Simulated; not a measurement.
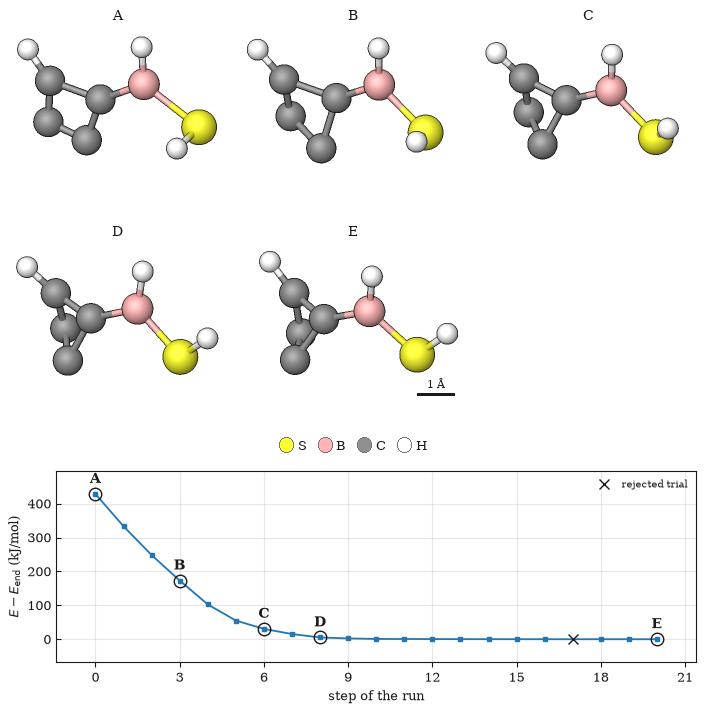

Frames of a relaxation of C$_{4}$H$_{3}$BS, marked on the history of the run. The picture is a ball-and-stick view, seen at a tilt.

The run was meant to prepare an end point of a later path (hydrogen shift) calculation, from a guessed geometry; whether the relaxed structure still is that end point isn't judged here.

All numbers below come from an electronic-structure code, RKS B3LYP/def2-SVP.

The input:
```yaml
crystal:
  periodic: [false, false, false]
  atoms:
    - { symbol: S, position_ang: [0.2757, -2.6835, -0.4073] }
    - { symbol: B, position_ang: [-0.4765, -0.9065, -0.6257] }
    - { symbol: C, position_ang: [-0.0502, 0.2476, 0.3124] }
    - { symbol: C, position_ang: [0.8573, 0.421, 1.3296] }
    - { symbol: C, position_ang: [0.5641, 1.6019, 1.4805] }
    - { symbol: C, position_ang: [-0.2934, 1.7582, 0.5311] }
    - { symbol: H, position_ang: [1.3232, -2.3621, -1.2881] }
    - { symbol: H, position_ang: [-1.2181, -0.666, -1.4867] }
    - { symbol: H, position_ang: [-0.8936, 2.5431, 0.137] }
basis:
  gaussian: { orbitals: def2-SVP }
hamiltonian:
  xc: b3lyp
relax:
  f_tol: 0.02
  max_steps: 50
```

Launched with:
```bash
dft run input.yaml --threads 2 --pin off --max-ram 3072MiB --backend cpu --events-out ev --progress --plain --runs-dir out
```

**What happens along the run?**

The energy falls by 428.5 kJ/mol in 19 accepted moves (20 points after the start). Largest force component: 9.3 eV/Å at the start, 0.0075 eV/Å at the end. The line search rejected the trial step at point 17 of the run, counted from 0. The largest move after the best rigid fit is that of H7, 1.33 Å. Largest moves by element: H 1.33 Å, C 0.84 Å, S 0.57 Å, B 0.46 Å. Among the contacts that change: C4–C5 1.226 → 1.436 Å, S1–B2 1.942 → 1.782 Å, C3–C6 1.546 → 1.390 Å, C5–C6 1.289 → 1.441 Å. Among the angles between lasting bonds that change: C4–C5–C6 100.7° → 80.9°, C3–C4–C5 93.1° → 82.1°, B2–S1–H7 90.5° → 97.7°. Among other motions, torsion angles change about S1–B2 by about 90°, C3–C6 by about 50°, C5–C6 by about 45°. From step 0 to 3: C5 moves most (0.42 Å), energy −255.4 kJ/mol. From step 3 to 6: H7 moves most (0.58 Å), energy −142.6 kJ/mol. From step 6 to 8: H7 moves most (0.38 Å), energy −25.2 kJ/mol. From step 8 to 20: H8 moves most (0.36 Å), energy −5.18 kJ/mol.

Cost: the B3LYP/def2-SVP relaxation behind this (9 atoms in its input) took 1.7 min of wall time on 2 threads of Arm Neoverse N1. The host was shared, and the program was a development build.
